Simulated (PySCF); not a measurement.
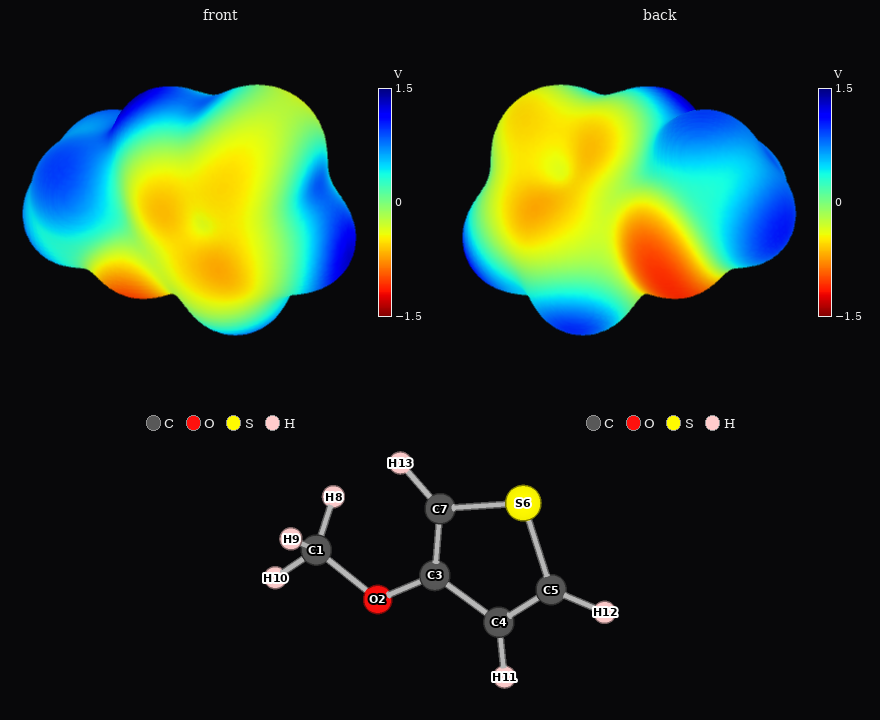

*C5H6OS (SMILES COc1ccsc1). The molecular electrostatic potential painted on the density surface at 0.002 e/bohr³, seen from the front and from behind; red is negative and blue positive. The bare structure is drawn below in the same view.*

Geometry: PBE0-D3(BJ)/def2-TZVP.

Level of theory: PBE0/pcSseg-2, SCF density, gas phase, non-relativistic in PySCF 2.14.0.

```yaml
atoms:
  - { symbol: C, position_ang: [2.0946, -0.0922, -0.6493] }
  - { symbol: O, position_ang: [0.9906, 0.7735, -0.5475] }
  - { symbol: C, position_ang: [-0.1308, 0.2353, -0.0294] }
  - { symbol: C, position_ang: [-1.2905, 1.0435, 0.1197] }
  - { symbol: C, position_ang: [-2.3298, 0.3483, 0.6534] }
  - { symbol: S, position_ang: [-1.9134, -1.2726, 0.9781] }
  - { symbol: C, position_ang: [-0.3191, -1.0526, 0.3967] }
  - { symbol: H, position_ang: [1.8725, -0.9386, -1.3092] }
  - { symbol: H, position_ang: [2.3889, -0.4733, 0.3351] }
  - { symbol: H, position_ang: [2.9109, 0.4908, -1.0714] }
  - { symbol: H, position_ang: [-1.3247, 2.0861, -0.1645] }
  - { symbol: H, position_ang: [-3.3217, 0.7097, 0.8760] }
  - { symbol: H, position_ang: [0.3792, -1.8729, 0.3985] }
```

### Where is the surface potential most negative and most positive?

The most negative region (about −1.1 V, or −25 kcal/mol for a unit charge) lies over O2, the most positive (about +1.3 V, or +30 kcal/mol for a unit charge) over H12 and H13. O2 is a likely acceptor of a hydrogen bond.

### How polar is the molecule by this calculation?

Its dipole moment is 1.08 D.

The PBE0/pcSseg-2 NMR shielding run behind this (13 atoms in its input) took 75 s (wall time) on one thread of Arm Neoverse V1, with a peak memory of 1.4 GiB. The host was shared with other jobs.
